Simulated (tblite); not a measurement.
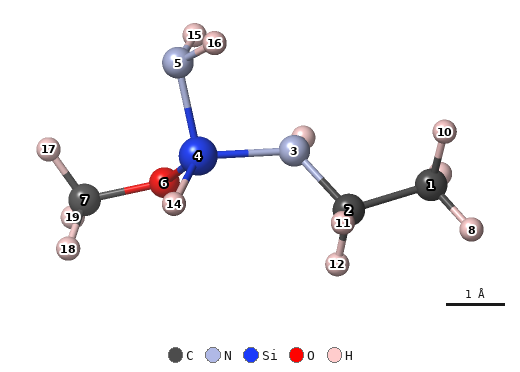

Figure 1. The structure as given in the input (ball-and-stick view, seen at a tilt; atoms are numbered from 1 in the order of the input).

## Run report: C₃H₁₂N₂OSi, geometry relaxation (part 1 of 3)

System: C₃H₁₂N₂OSi.
Method: GFN2-xTB geometry optimisation, gas phase (tblite 0.8.0).

It belongs to a series of runs on one base structure; here: constitutional isomer.

## The input
```
{"job": {"kind": "relax", "xc": "GFN2-xTB", "basis": "xTB"}, "charge": 0, "multiplicity": 1}
C      0.723300    -1.357400    -2.702900
C      1.062300    -0.876300    -1.308900
N      0.041300     0.016900    -0.798900
Si     0.066400     0.778900     0.691600
N     -0.792900     2.153400     0.318600
O     -0.885100    -0.132000     1.689700
C     -0.926800     0.204300     3.066400
H      1.501400    -2.017200    -3.077100
H     -0.227100    -1.908400    -2.708300
H      0.622800    -0.511500    -3.390000
H      2.034200    -0.371900    -1.334700
H      1.165800    -1.756900    -0.641000
H     -0.866100    -0.462600    -0.836600
H      1.432500     1.048500     1.176900
H     -1.724400     1.868600     0.033600
H     -0.369600     2.519100    -0.525400
H     -1.337100     1.208700     3.229600
H      0.060700     0.114400     3.535200
H     -1.591600    -0.509400     3.574700
```

The first line tells a small driver script what to run in tblite; the rest is the geometry in Å.

Hardware: 1 CPU thread, shared host.

Run as:
```bash
OMP_NUM_THREADS=1 python <driver script> task.json out
```

## What the program printed
```
step      E/eV     max force
  0    -659.40486    3.118
  1    -659.58890    0.798
  2    -659.62988    0.562
  3    -659.69479    0.571
  4    -659.74022    0.594
  5    -659.79837    0.652
  6    -659.84209    0.557
  7    -659.87871    0.493
  8    -659.90551    0.423
  9    -659.92371    0.292
 10    -659.93473    0.239
 11    -659.94250    0.230
 12    -659.95124    0.303
 13    -659.96292    0.284
 14    -659.97441    0.255
 15    -659.98342    0.156
 16    -659.99055    0.173
 17    -659.99718    0.197
 18    -660.00291    0.151
 19    -660.00639    0.097
 20    -660.00848    0.100
 21    -660.01047    0.119
 22    -660.01287    0.126
 23    -660.01575    0.133
 24    -660.01912    0.127
 25    -660.02333    0.156
 26    -660.02848    0.180
 27    -660.03354    0.156
 28    -660.03697    0.119
 29    -660.03906    0.109
 30    -660.04087    0.100
 31    -660.04247    0.095
 32    -660.04355    0.097
 33    -660.04419    0.057
 34    -660.04462    0.060
 35    -660.04504    0.049
 36    -660.04545    0.047
 37    -660.04585    0.058
 38    -660.04622    0.064
 39    -660.04665    0.054
 40    -660.04709    0.048
 41    -660.04752    0.052
 42    -660.04796    0.048
 43    -660.04843    0.049
 44    -660.04892    0.044
 45    -660.04933    0.037
 46    -660.04962    0.044
 47    -660.04987    0.053
 48    -660.05016    0.050
 49    -660.05053    0.046
 50    -660.05094    0.042
 51    -660.05131    0.047
 52    -660.05161    0.045
 53    -660.05189    0.044
 54    -660.05218    0.042
 55    -660.05247    0.040
 56    -660.05273    0.040
 57    -660.05296    0.038
 58    -660.05317    0.040
 59    -660.05338    0.034
 60    -660.05357    0.030
 61    -660.05371    0.026
 62    -660.05381    0.027
 63    -660.05390    0.025
 64    -660.05400    0.024
 65    -660.05409    0.021
 66    -660.05416    0.022
 67    -660.05425    0.026
 68    -660.05437    0.028
 69    -660.05457    0.037
 70    -660.05484    0.045
 71    -660.05511    0.043
 72    -660.05532    0.036
 73    -660.05550    0.039
 74    -660.05567    0.043
 75    -660.05584    0.037
 76    -660.05598    0.027
 77    -660.05609    0.025
 78    -660.05621    0.033
 79    -660.05639    0.041
 80    -660.05660    0.042
 81    -660.05682    0.043
 82    -660.05705    0.035
 83    -660.05733    0.034
 84    -660.05765    0.034
 85    -660.05794    0.034
 86    -660.05819    0.040
 87    -660.05846    0.042
 88    -660.05873    0.056
 89    -660.05906    0.054
 90    -660.05936    0.039
 91    -660.05964    0.028
 92    -660.05974    0.024
 93    -660.05990    0.027
 94    -660.06000    0.034
 95    -660.06011    0.030
 96    -660.06023    0.025
 97    -660.06038    0.032
 98    -660.06055    0.032
 99    -660.06075    0.037
100    -660.06094    0.035
101    -660.06110    0.028
102    -660.06123    0.025
103    -660.06137    0.029
104    -660.06155    0.033
105    -660.06173    0.029
106    -660.06187    0.029
107    -660.06199    0.027
108    -660.06213    0.023
109    -660.06233    0.030
110    -660.06254    0.030
111    -660.06272    0.030
112    -660.06290    0.030
113    -660.06312    0.032
114    -660.06343    0.045
115    -660.06378    0.053
116    -660.06411    0.043
117    -660.06435    0.037
118    -660.06458    0.036
119    -660.06479    0.034
120    -660.06495    0.044
121    -660.06513    0.040
122    -660.06525    0.025
123    -660.06532    0.021
124    -660.06542    0.029
125    -660.06557    0.023
126    -660.06564    0.017
127    -660.06569    0.015
128    -660.06573    0.015
129    -660.06579    0.019
130    -660.06584    0.017
131    -660.06590    0.015
132    -660.06596    0.022
133    -660.06606    0.024
134    -660.06623    0.036
135    -660.06643    0.039
136    -660.06672    0.041
137    -660.06717    0.053
138    -660.05585    0.402
139    -660.06748    0.039
140    -660.06765    0.039
141    -660.06825    0.041
142    -660.06848    0.032
143    -660.06890    0.042
144    -660.06906    0.028
145    -660.06910    0.121
146    -660.06954    0.040
147    -660.06979    0.030
148    -660.06929    0.166
149    -660.07018    0.052
150    -660.07040    0.032
151    -660.07075    0.049
152    -660.07102    0.106
153    -660.07156    0.126
154    -660.07245    0.154
155    -660.07397    0.088
156    -660.06656    0.641
157    -660.07514    0.046
158    -660.07573    0.177
159    -660.07797    0.187
160    -660.06768    0.762
161    -660.08006    0.064
162    -660.08116    0.196
163    -660.08350    0.265
164    -660.08593    0.402
165    -660.08841    0.251
166    -660.09217    0.194
167    -660.09451    0.259
168    -660.09747    0.213
169    -660.10007    0.126
170    -660.09602    0.521
171    -660.10158    0.084
172    -660.10214    0.148
173    -660.10331    0.086
174    -660.10402    0.085
175    -660.10508    0.092
176    -660.10731    0.086
177    -660.10922    0.102
178    -660.11039    0.138
179    -660.11139    0.163
180    -660.11219    0.121
181    -660.11342    0.161
182    -660.11464    0.129
183    -660.11735    0.096
184    -660.11943    0.109
185    -660.12248    0.144
186    -660.12603    0.202
187    -660.13215    0.261
188    -660.13745    0.210
189    -660.13768    0.248
190    -660.14262    0.219
191    -660.14576    0.072
192    -660.14749    0.091
193    -660.15004    0.093
194    -660.15089    0.103
195    -660.15225    0.075
196    -660.15328    0.071
197    -660.15424    0.068
198    -660.15520    0.067
199    -660.15592    0.069
200    -660.15639    0.069
201    -660.15686    0.055
202    -660.15751    0.044
203    -660.15782    0.043
204    -660.15827    0.047
205    -660.15860    0.040
206    -660.15895    0.047
207    -660.15928    0.051
208    -660.15963    0.048
209    -660.15995    0.042
210    -660.16030    0.037
211    -660.16064    0.048
212    -660.16094    0.038
213    -660.16114    0.027
214    -660.16125    0.019
215    -660.16134    0.019
216    -660.16142    0.021
217    -660.16150    0.022
218    -660.16157    0.020
219    -660.16164    0.018
220    -660.16171    0.016
221    -660.16178    0.018
222    -660.16186    0.021
223    -660.16196    0.021
224    -660.16210    0.024
225    -660.16227    0.026
226    -660.16243    0.024
227    -660.16255    0.024
228    -660.16264    0.022
229    -660.16272    0.018
230    -660.16279    0.019
231    -660.16284    0.019
232    -660.16287    0.015
233    -660.16289    0.014
234    -660.16292    0.013
235    -660.16294    0.010
```

## Trajectory as extended XYZ (Å, eV, eV/Å), 25 of the 236 frames kept, from step=0 to step=235
```
19
Properties=species:S:1:pos:R:3:forces:R:3 step=0 energy=-659.40486
C     0.7233   -1.3574   -2.7029   -0.3630  -0.0730  -0.4740
C     1.0623   -0.8763   -1.3089    0.0460  -0.5260   0.3450
N     0.0413    0.0169   -0.7989   -0.0390  -1.6830  -1.6390
Si    0.0664    0.7789    0.6916    1.4330  -1.6010   2.2590
N    -0.7929    2.1534    0.3186   -1.2970   2.3730  -0.7960
O    -0.8851   -0.1320    1.6897    0.6790   0.5350   0.8700
C    -0.9268    0.2043    3.0664   -0.4560  -0.4970   0.0950
H     1.5014   -2.0172   -3.0771    0.0180  -0.0080  -0.0100
H    -0.2271   -1.9084   -2.7083    0.2610   0.1520   0.0400
H     0.6228   -0.5115   -3.3900    0.0290  -0.1360   0.1610
H     2.0342   -0.3719   -1.3347   -0.2410   0.1810   0.1580
H     1.1658   -1.7569   -0.6410    0.1070   0.1430  -0.2040
H    -0.8661   -0.4626   -0.8366    0.3830   0.0370  -0.4470
H     1.4325    1.0485    1.1769   -0.3850  -0.0260  -0.0280
H    -1.7244    1.8686    0.0336   -0.1870   0.4100   0.1870
H    -0.3696    2.5191   -0.5254   -0.1850   0.6050   0.1020
H    -1.3371    1.2087    3.2296    0.2500  -0.1270  -0.1790
H     0.0607    0.1144    3.5352   -0.1350   0.1730  -0.2130
H    -1.5916   -0.5094    3.5747    0.0820   0.0690  -0.2280
19
Properties=species:S:1:pos:R:3:forces:R:3 step=10 energy=-659.93473
C     0.7456   -1.3988   -2.7277    0.0100  -0.0270  -0.1140
C     1.0893   -0.9777   -1.3043    0.0380  -0.0940  -0.1500
N     0.0173   -0.1723   -0.7829    0.0790  -0.0250  -0.0650
Si    0.0513    0.7677    0.6527   -0.1380  -0.0020  -0.0600
N    -0.8055    2.2400    0.2865   -0.0390   0.0150   0.1210
O    -0.7410   -0.1203    1.7692   -0.0280   0.0950   0.1180
C    -0.9168    0.1935    3.1173   -0.0690   0.0470   0.1370
H     1.5040   -2.0499   -3.1518    0.0880  -0.0040   0.0380
H    -0.2037   -1.9324   -2.7358    0.0190  -0.0430   0.0200
H     0.6411   -0.5251   -3.3646    0.0170   0.0580  -0.0100
H     1.9920   -0.3600   -1.2917    0.0120  -0.1060   0.0000
H     1.2784   -1.8784   -0.6996   -0.0010   0.0230   0.0300
H    -0.8772   -0.5606   -1.0464   -0.0250  -0.0210   0.1110
H     1.3792    1.0716    1.1728    0.0230   0.1050  -0.2140
H    -1.7918    2.1060    0.1181   -0.0730   0.0490   0.1370
H    -0.4553    2.7962   -0.4791    0.1260  -0.0260   0.1050
H    -1.3360    1.1946    3.2428    0.0350   0.0270  -0.0600
H     0.0294    0.1437    3.6689   -0.0470   0.0100  -0.1300
H    -1.6101   -0.5286    3.5485   -0.0250  -0.0800  -0.0120
19
Properties=species:S:1:pos:R:3:forces:R:3 step=20 energy=-660.00848
C     0.7776   -1.4261   -2.7553   -0.0210   0.0080  -0.0560
C     1.0970   -1.0235   -1.3203   -0.0210   0.0020  -0.0270
N     0.0167   -0.2195   -0.7933   -0.0210  -0.0370  -0.0180
Si    0.0108    0.7607    0.6210    0.0330   0.0070  -0.0540
N    -0.8315    2.2531    0.3629    0.0280   0.0350   0.0230
O    -0.7396   -0.0992    1.7846    0.0190  -0.0130  -0.0510
C    -0.9400    0.2114    3.1300    0.0190   0.0100  -0.0180
H     1.5592   -2.0491   -3.1808    0.0580  -0.0050   0.0540
H    -0.1584   -1.9792   -2.7850   -0.0160  -0.0650  -0.0030
H     0.6633   -0.5411   -3.3737    0.0050   0.0670  -0.0300
H     2.0091   -0.4229   -1.3011   -0.0180   0.0090   0.0770
H     1.2774   -1.9318   -0.7242   -0.0370   0.0310   0.0330
H    -0.8714   -0.6388   -1.0306   -0.0280  -0.0190   0.0360
H     1.3715    1.1612    0.9621    0.0190  -0.0410   0.0090
H    -1.8343    2.2493    0.2595    0.0130  -0.0630   0.0620
H    -0.4367    2.8541   -0.3420   -0.0320   0.0500   0.0030
H    -1.3563    1.2114    3.2592   -0.0420   0.0420  -0.0800
H     0.0050    0.1649    3.6739    0.0530  -0.0190   0.0370
H    -1.6291   -0.5256    3.5455   -0.0120   0.0000   0.0030
19
Properties=species:S:1:pos:R:3:forces:R:3 step=29 energy=-660.03906
C     0.8082   -1.4325   -2.7718   -0.0080  -0.0170  -0.0250
C     1.0516   -1.0339   -1.3200    0.0150  -0.0250  -0.0110
N    -0.0456   -0.2345   -0.8201    0.0280  -0.0460  -0.0020
Si    0.0284    0.7676    0.5804    0.0090  -0.0350  -0.0220
N    -0.8061    2.2767    0.4373   -0.0300  -0.0160   0.0230
O    -0.6904   -0.1026    1.7570    0.0060  -0.1020  -0.0380
C    -0.9358    0.2336    3.0883    0.0200   0.0110  -0.0270
H     1.6421   -2.0171   -3.1506    0.0460   0.0210  -0.0080
H    -0.0920   -2.0376   -2.8502   -0.0400  -0.0230   0.0210
H     0.6776   -0.5529   -3.3961    0.0350   0.0410   0.0240
H     1.9652   -0.4424   -1.2395   -0.0250   0.0570  -0.0220
H     1.2042   -1.9469   -0.7246   -0.0460  -0.0100   0.0310
H    -0.9166   -0.7273   -0.9666   -0.0170   0.0540   0.0210
H     1.4115    1.1398    0.8546    0.0180  -0.0270   0.0250
H    -1.8126    2.2427    0.4309   -0.0570   0.0340   0.0190
H    -0.4948    2.9419   -0.2508    0.0200  -0.0420  -0.0070
H    -1.3655    1.2328    3.1623    0.0120   0.0540   0.0390
H    -0.0075    0.1962    3.6611    0.0430   0.0750   0.0390
H    -1.6316   -0.4943    3.5111   -0.0280  -0.0050  -0.0800
19
Properties=species:S:1:pos:R:3:forces:R:3 step=39 energy=-660.04665
C     0.8160   -1.4343   -2.7749    0.0010  -0.0050  -0.0110
C     1.0372   -1.0408   -1.3198    0.0040   0.0100   0.0210
N    -0.0603   -0.2387   -0.8277   -0.0100   0.0120  -0.0090
Si    0.0320    0.7575    0.5738    0.0150  -0.0010   0.0160
N    -0.8122    2.2638    0.4589    0.0080   0.0050  -0.0040
O    -0.6599   -0.1243    1.7553   -0.0110  -0.0490  -0.0210
C    -0.9266    0.2456    3.0725   -0.0040  -0.0020  -0.0090
H     1.6655   -2.0001   -3.1468    0.0340  -0.0020  -0.0100
H    -0.0745   -2.0517   -2.8697   -0.0280   0.0060  -0.0010
H     0.6890   -0.5450   -3.3859   -0.0120   0.0110  -0.0150
H     1.9420   -0.4381   -1.2326    0.0350   0.0020   0.0010
H     1.1808   -1.9492   -0.7164    0.0000  -0.0230  -0.0010
H    -0.9367   -0.7255   -0.9584   -0.0070   0.0070  -0.0230
H     1.4214    1.1148    0.8500   -0.0320   0.0050  -0.0190
H    -1.8201    2.2508    0.4817    0.0210  -0.0170   0.0130
H    -0.5051    2.9259   -0.2339   -0.0080  -0.0100  -0.0070
H    -1.3568    1.2469    3.1213    0.0060   0.0370   0.0000
H    -0.0071    0.2270    3.6613   -0.0020   0.0190   0.0390
H    -1.6344   -0.4753    3.4839   -0.0090  -0.0040   0.0400
19
Properties=species:S:1:pos:R:3:forces:R:3 step=49 energy=-660.05053
C     0.8238   -1.4276   -2.7815    0.0010  -0.0070  -0.0210
C     1.0327   -1.0456   -1.3225    0.0060   0.0050   0.0140
N    -0.0637   -0.2389   -0.8383   -0.0200   0.0180   0.0050
Si    0.0276    0.7307    0.5792    0.0210   0.0250   0.0320
N    -0.8083    2.2430    0.4800   -0.0200  -0.0030  -0.0110
O    -0.6418   -0.1569    1.7723    0.0010   0.0150  -0.0040
C    -0.9250    0.2608    3.0740   -0.0040   0.0160  -0.0090
H     1.6820   -1.9804   -3.1525    0.0260  -0.0190  -0.0170
H    -0.0611   -2.0511   -2.8860   -0.0240  -0.0080  -0.0120
H     0.6918   -0.5348   -3.3864   -0.0070   0.0200  -0.0070
H     1.9405   -0.4498   -1.2224    0.0400   0.0060   0.0090
H     1.1620   -1.9572   -0.7217    0.0120  -0.0400  -0.0060
H    -0.9440   -0.7086   -0.9982   -0.0210  -0.0040  -0.0170
H     1.4152    1.1035    0.8371    0.0090  -0.0180   0.0000
H    -1.8145    2.2390    0.5362   -0.0050  -0.0170   0.0130
H    -0.5215    2.8897   -0.2359   -0.0060  -0.0110   0.0070
H    -1.3468    1.2669    3.0733   -0.0100   0.0210   0.0310
H    -0.0146    0.2644    3.6790   -0.0180  -0.0060  -0.0040
H    -1.6440   -0.4379    3.5065    0.0190   0.0090  -0.0020
```

Run time: the GFN2-xTB geometry optimisation behind this (19 atoms in its input) took 2 s on one thread of Intel Xeon at 2.7 GHz, with a peak memory of 0.18 GiB. The machine was shared with other jobs, which can slow a run.
